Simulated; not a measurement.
# Core levels in a random alloy: Mg7Zr (Zr on 12 % of the Mg sites, one arrangement), part 4 of 4

Wanted: how composition and neighbours shift and broaden the core lines of Mg7Zr (Zr on 12 % of the Mg sites, one arrangement).

DFT, r2SCAN, plane-wave PAW, default files, scalar-relativistic.

So far. Step 3 (Valence states): The largest force component on a free atom is 0.020 eV/Å, so the atoms are at rest for these settings too. At the Fermi level the DOS is 7.53 states/eV a cell. Step 5 (The pure metal: Mg): At the Fermi level the DOS is 6.74 states/eV a cell.

**6. Z+1 stand-in on atom 4**

System of this step: Mg13Zr2Al. The structure is monoclinic, space group Cm (No. 8). Conventional cell: a = 11.060 Å, b = 10.389 Å, c = 8.447 Å, α = 90.00°, β = 130.89°, γ = 90.00°. Nearest to Mg lie 9 Mg at 3.16 to 3.21 Å and 2 Zr at 3.19 Å and 1 Al at 3.21 Å. Nearest to Mg lie 9 Mg at 3.16 to 3.21 Å and 1 Al at 3.17 Å and 2 Zr at 3.19 Å. Nearest to Mg lie 10 Mg at 3.10 to 3.29 Å and 2 Zr at 3.19 Å. Nearest to Al lie 10 Mg at 3.10 to 3.29 Å and 2 Zr at 3.19 Å. Nearest to Mg lie 11 Mg at 3.10 to 3.29 Å and 1 Al at 3.29 Å. Nearest to Mg lie 11 Mg at 3.10 to 3.29 Å and 1 Al at 3.10 Å. It derives from Mg. Farther neighbours are not listed.

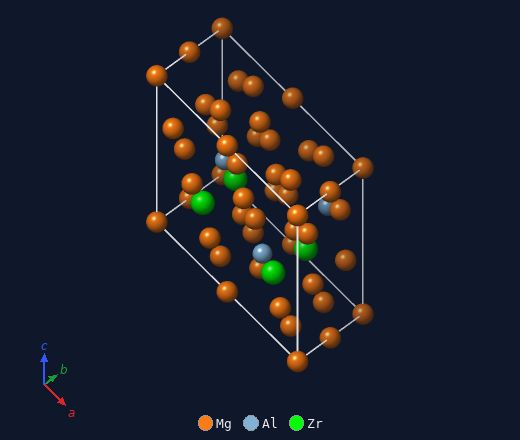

The cell of this step (magnesium orange, aluminium light blue, zirconium green). Some periodic images of atoms are drawn too.

An atom with a screened core hole acts much like the next element, so swapping it gives a second estimate of the shift between sites.

File input.yaml:

```yaml
crystal:
  lattice:
    - [-4.7890704451, 2.7649711107, 5.1944149656]
    - [-4.7890704451, 2.7649711107, -5.1944149656]
    - [-3.1927136301, -5.5299422213, 5.1944149656]
  atoms:
    - { symbol: Mg, position: [0.8784391391, 0.6284391391, 0.75] }
    - { symbol: Mg, position: [0.3784391391, 0.1284391391, 0.75] }
    - { symbol: Mg, position: [0.2514687145, 0.7514756666, 0.5000069521] }
    - { symbol: Al, position: [0.7514687145, 0.2514756666, 0.5000069521] }
    - { symbol: Mg, position: [0.6166578571, 0.8666578571, 0.25] }
    - { symbol: Mg, position: [0.1166578571, 0.3666578571, 0.25] }
    - { symbol: Mg, position: [0.5014756666, 0.5014687145, -6.9521e-06] }
    - { symbol: Mg, position: [0.0014756666, 0.0014687145, -6.9521e-06] }
    - { symbol: Mg, position: [0.3323197111, 0.3369362729, 0.5046165617] }
    - { symbol: Mg, position: [0.8323197111, 0.8369362729, 0.5046165617] }
    - { symbol: Mg, position: [0.7051038329, 0.4551038329, 0.25] }
    - { symbol: Mg, position: [0.2051038329, 0.9551038329, 0.25] }
    - { symbol: Mg, position: [0.0869362729, 0.5823197111, -0.0046165617] }
    - { symbol: Mg, position: [0.5869362729, 0.0823197111, -0.0046165617] }
    - { symbol: Zr, position: [0.9609321391, 0.2109321391, 0.75] }
    - { symbol: Zr, position: [0.4609321391, 0.7109321391, 0.75] }
kpoints:
  mp_grid: { grid: [4, 4, 4] }
scf:
  occupations: { method: fermi_dirac, width: 0.08 }
  n_extra_bands: 16
hamiltonian:
  xc: r2scan
  pseudopotentials: { kind: paw }
output:
  forces: true
  stress: true
```

Run with:

```bash
$ dft run input.yaml --threads 4 --pin off --max-ram 14336MiB --backend cpu --events-out ev --progress --plain --runs-dir out
```

Numbers of over 12 decimals in the logs are rounded to 6 here.

What it wrote:

```text
[...]
Crystal: 16 atoms, lattice volume = 366.840 Å³
Basis set: ecut = 500 eV, 9277 PW (Γ), exchange–correlation on 240×240×256 points (64 copies of the dense FFT grid, shifted against one another)
Bands: 95, of which v1, the nominal top of the filled ones, is band 79 counted from 1 (78 counted from 0)
Symmetry: 2 space group operations
[...]
k-points: 24 of 64 (time reversal used)
[...]
SCF iter   1: F=—  HF=-33972.694405 eV  |F-HF|=—  |Δ(HF+E_count)|=         —  Δρ=8.65e-3  dr2=4.84e-1  dr2_τ=1.34e-2  ethr=1.77e-3  ⟨swp⟩=6.8  Hψ=8596  notcnv=0  defer=10
[...]
SCF iter   8: F=-33972.750871 eV  HF=-33972.750871 eV  |F-HF|=6.69e-9  |Δ(HF+E_count)|=   5.54e-9  Δρ=1.18e-6  dr2=1.22e-8  dr2_τ=3.66e-10  ethr=6.37e-11  ⟨swp⟩=4.0  Hψ=6727  notcnv=0
SCF 1 converged in 8 iterations: F = -33972.750871 eV  dr2 = 1.22e-8
[...]
SCF converged after 8 iterations
Free energy (F): -33972.750871 eV
[...]
Internal energy: -33972.549082 eV  (E = F + TS)
E sigma→0 (E₀):  -33972.649976 eV
Entropy (-TS):   -0.201789 eV (-12.612 meV/atom)
Fermi energy:    6.581156 eV
[...]
--- Forces (eV/Å), atoms counted from 1 ---
  atom   1  Mg     0.08430364     0.01240802     0.00000000
  atom   2  Mg    -0.07486559     0.14158363     0.00000000
  atom   3  Mg    -0.00446813    -0.04513476     0.00000000
  atom   4  Al    -0.30689867    -0.07800403     0.00000000
  atom   5  Mg    -0.20452403     0.01085759     0.00000000
  atom   6  Mg     0.10659217    -0.12950960     0.00000000
  atom   7  Mg     0.12325331     0.09938297    -0.00000000
  atom   8  Mg    -0.09003082    -0.17368562     0.00000000
  atom   9  Mg    -0.08981818     0.02843500     0.16520551
  atom  10  Mg    -0.08981818     0.02843500    -0.16520551
  atom  11  Mg    -0.01017553    -0.04696641     0.14930166
  atom  12  Mg    -0.01017553    -0.04696641    -0.14930166
  atom  13  Mg     0.02221841     0.00245354     0.01473091
  atom  14  Mg     0.02221841     0.00245354    -0.01473091
  atom  15  Zr     0.26109955     0.09712932    -0.36351442
  atom  16  Zr     0.26109955     0.09712932     0.36351442
  max |Σ_I F_I| component: 1.04e-5 eV/Å
--- Stress (GPa, compression-positive) ---
       -1.054047       0.183888      -0.000000
        0.183888      -0.791001       0.000000
       -0.000000       0.000000      -4.132507
  P = ⅓ Tr σ = -1.9925 GPa (-19.925 kbar)
```

Run time: 79 s. Hardware: 4 threads of AMD EPYC (Zen 3), shared host; peak memory 2.2 GiB.

Numbers from this step:

```yaml
free_energy: -33972.7509 eV
energy_at_zero_smearing: -33972.6500 eV
smearing_term_ts: 0.2018 eV
fermi_energy: 6.581 eV
symmetry_operations: 2
pressure: -1.993 GPa
```

The largest force, 0.46 eV/Å, shows that the atoms would still move at this level, mesh and basis. At -2.0 GPa the cell is away from the equilibrium volume of this level: left free, it would shrink.

**7. Z+1 stand-in on atom 14**

System of this step: Mg13Zr2Al. Symmetry: Cm, No. 8, monoclinic system. Conventional cell: a = 11.060 Å, b = 10.389 Å, c = 8.447 Å, α = 90.00°, β = 130.89°, γ = 90.00°. Mg has 1 Al at 3.16 Å and 9 Mg at 3.16 to 3.21 Å and 2 Zr at 3.19 Å nearest. Mg has 10 Mg at 3.10 to 3.29 Å and 2 Zr at 3.19 Å nearest. Mg has 11 Mg at 3.10 to 3.29 Å and 1 Al at 3.23 Å nearest. Mg has 9 Mg at 3.10 to 3.29 Å and 1 Al at 3.19 Å and 2 Zr at 3.19 Å nearest. Mg has 9 Mg at 3.13 to 3.25 Å and 2 Zr at 3.17 to 3.19 Å and 1 Al at 3.25 Å nearest. Nearest to Mg lie 1 Al at 3.13 Å and 9 Mg at 3.16 to 3.25 Å and 2 Zr at 3.17 to 3.19 Å. It derives from Mg. Farther neighbours are not listed.

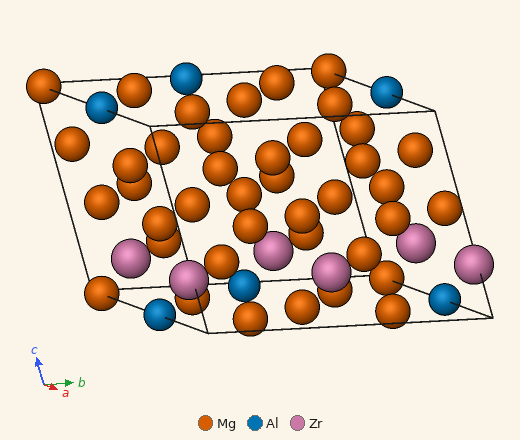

The cell of this step (magnesium orange, aluminium blue, zirconium pink). Some periodic images of atoms are drawn too.

The same swap on atom 14.

input.yaml, as its differences from that of step 6:

```diff
@@ -9,3 +9,3 @@
     - { symbol: Mg, position: [0.2514687145, 0.7514756666, 0.5000069521] }
-    - { symbol: Al, position: [0.7514687145, 0.2514756666, 0.5000069521] }
+    - { symbol: Mg, position: [0.7514687145, 0.2514756666, 0.5000069521] }
     - { symbol: Mg, position: [0.6166578571, 0.8666578571, 0.25] }
@@ -19,3 +19,3 @@
     - { symbol: Mg, position: [0.0869362729, 0.5823197111, -0.0046165617] }
-    - { symbol: Mg, position: [0.5869362729, 0.0823197111, -0.0046165617] }
+    - { symbol: Al, position: [0.5869362729, 0.0823197111, -0.0046165617] }
     - { symbol: Zr, position: [0.9609321391, 0.2109321391, 0.75] }
```

What it wrote:

```text
[...]
Crystal: 16 atoms, lattice volume = 366.840 Å³
Basis set: ecut = 500 eV, 9277 PW (Γ), exchange–correlation on 240×240×256 points (64 copies of the dense FFT grid, shifted against one another)
Bands: 95, of which v1, the nominal top of the filled ones, is band 79 counted from 1 (78 counted from 0)
Symmetry: 2 space group operations
[...]
atom  13  Mg    -0.02130990    -0.01798494     0.00000000
  atom  14  Al     0.24838281     0.40317047    -0.00000000
  atom  15  Zr     0.16579947    -0.33668797     0.00000000
  atom  16  Zr    -0.38659784    -0.08449416     0.00000000
  max |Σ_I F_I| component: 1.38e-5 eV/Å
--- Stress (GPa, compression-positive) ---
       -1.624241       0.470174      -0.000000
        0.470174      -0.923276       0.000000
       -0.000000       0.000000      -3.475156
  P = ⅓ Tr σ = -2.0076 GPa (-20.076 kbar)
[key lines of the parts left out:]
SCF converged after 8 iterations
Free energy (F): -33972.744565 eV
Fermi energy:    6.582970 eV
```

Elapsed: 77 s, on 4 threads; peak memory 2.2 GiB; 4.5 min of CPU time.

This step gave:

| Quantity | Value |
| --- | --- |
| free energy | -33972.7446 eV |
| energy at zero smearing | -33972.6386 eV |
| smearing term TS | 0.2120 eV |
| Fermi energy | 6.583 eV |
| pressure | -2.008 GPa |

The run ends at a pressure of -2.01 GPa, with forces up to 0.47 eV/Å.

**8. Summary of results**

```
Mg 2p shift from the pure metal                              : -0.33 to +0.06 eV
shift of Mg4 against Mg14                                    : -0.01 eV by Z+1, +0.01 eV by core holes
spread of the Mg level over the listed sites                 : 0.39 eV
spread of the Zr level over the listed sites                 : 0.00 eV
strongest listed peak within 13 eV of the zero, at 1486.7 eV : 0.3 eV binding, mostly Zr 4d
strongest listed peak within 13 eV of the zero, at 21.2 eV   : 0.3 eV binding, mostly Zr 4d
Zr 4d centre of the filled part                              : -1.30 eV (3.9 states an atom)
```

**Reading.** Core shifts: Mg -0.33 to +0.06 eV. Among the sites run, the most bound Mg 2p level is that of Mg5, bonded to 12 Mg; the least bound, 0.39 eV shallower, that of Mg14, tied with Mg4, bonded to 10 Mg and 2 Zr. At 21.2 eV the valence spectrum has its highest listed peaks within 10.8 eV at 0.3 eV (Zr 4d), 0.8 eV (Zr 4d) and 2.1 eV (Zr 4d). At 1486.7 eV the valence spectrum has its highest listed peaks within 13 eV at 0.3 eV (Zr 4d), 0.8 eV (Zr 4d), 2.2 eV (Zr 4d), 3.4 eV (Mg 3s) and 4.1 eV (Mg 3s), and the deeper Zr 4p line at 28.3 eV is higher still (without the spin–orbit splitting that a measurement shows). The shell named is the one with most of the intensity, cross sections included, not always the one with most states there. Shifts mix charge transfer, volume and screening, so their sign doesn't give the direction of charge flow by itself.

[Logs are printed without paths, hosts, clocks, repeated set-up lines and the standing remarks that a program may print on its own settings, such as how far it seeks lower states.]

[Hosts, paths, dates, database ids (printed as entryN), source tags and the programs' standing remarks are cut or masked in the printed files.]

[Maps of the electrostatic potential energy from the program leave out the sawtooth potential of an applied field or a dipole correction, so their vacuum need not be flat; work functions include it.]
